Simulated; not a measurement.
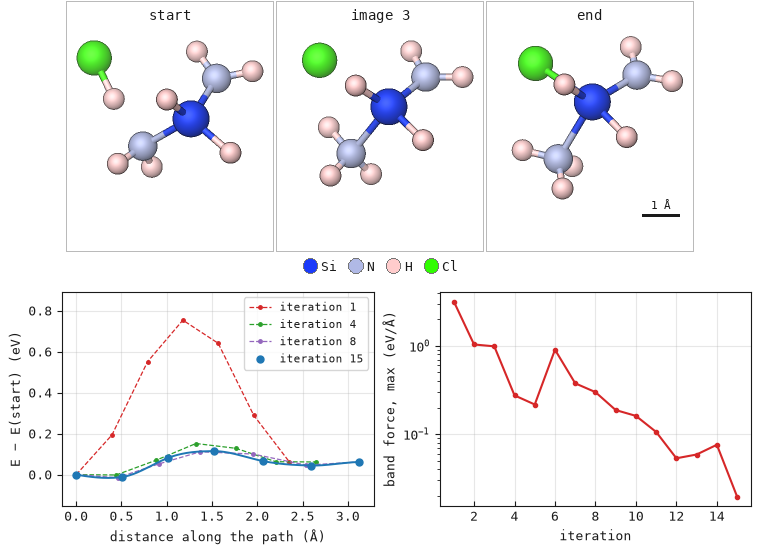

A nudged-elastic-band calculation for SiN₂H₇Cl. Images are numbered from 0 (start) to 6 (end). The plot follows the band through its iterations. A ball-and-stick model, seen at a tilt.

These are results of RKS PBE0-D4/def2-SVP, not measurements.

Input
```yaml
crystal:
  periodic: [false, false, false]
  atoms:
    - {symbol: Si, position_ang: [-0.837663, 0.439005, 0.285803]}
    - {symbol: N, position_ang: [-0.380493, -1.194672, -0.158008]}
    - {symbol: H, position_ang: [-1.505825, 0.936473, -0.946457]}
    - {symbol: H, position_ang: [-1.788575, 0.528539, 1.425823]}
    - {symbol: N, position_ang: [0.585476, 1.216743, 0.790387]}
    - {symbol: H, position_ang: [0.970148, -0.967457, -1.114020]}
    - {symbol: Cl, position_ang: [2.072176, -0.660421, -1.842800]}
    - {symbol: H, position_ang: [-1.039737, -1.709033, -0.727887]}
    - {symbol: H, position_ang: [-0.043739, -1.787915, 0.589833]}
    - {symbol: H, position_ang: [1.391000, 1.281177, 0.187170]}
    - {symbol: H, position_ang: [0.577230, 1.917763, 1.510257]}
basis:
  gaussian: {orbitals: def2-SVP}
hamiltonian: {xc: pbe0, dispersion: d4}
neb:
  images: 5
  climbing: true
  max_iterations: 40
  initial_path: idpp
  final_atoms:
    - {symbol: Si, position_ang: [-0.336542, 0.502875, -0.183348]}
    - {symbol: N, position_ang: [-0.333002, -1.446956, -0.206440]}
    - {symbol: H, position_ang: [-1.119725, 0.942414, -1.363628]}
    - {symbol: H, position_ang: [-1.463396, 0.410257, 0.841829]}
    - {symbol: N, position_ang: [0.704310, 1.358403, 0.852092]}
    - {symbol: H, position_ang: [-0.028272, -1.761655, -1.125283]}
    - {symbol: Cl, position_ang: [1.466721, 0.148889, -1.606567]}
    - {symbol: H, position_ang: [-1.230682, -1.842891, 0.057136]}
    - {symbol: H, position_ang: [0.372025, -1.750905, 0.461165]}
    - {symbol: H, position_ang: [1.611125, 1.683899, 0.564663]}
    - {symbol: H, position_ang: [0.357437, 1.755871, 1.708482]}
```

Launched with:
```bash
dft run in.yaml --threads 4 --pin off --events-out ev --progress --plain --max-ram 9574MiB
```

Did the band converge, and can the barrier be trusted?

The run is converged, with reservations. The band converged in 15 iterations. The largest component of the band force went from 3.2 to 0.02 eV/Å. The climbing image converged on the top of the path. The largest force component is 0.26 eV/Å at the start and 0.31 eV/Å at the end; unless such forces sit on atoms held in place, that end is no minimum, and the barrier measured from it can be far off. The first iteration put the highest image at 0.754 eV. Relative to the start the highest point is image 3 at +0.115 eV and the end lies at +0.062 eV, but the profile dips to −0.011 eV at image 1 on the way, so an end point isn't at the bottom of its valley along this path.

The run behind this (11 atoms in its input) needed 4.2 min of wall time on 4 threads of Intel Xeon at 2.5 GHz. The host was shared with other jobs. The program was a development build.
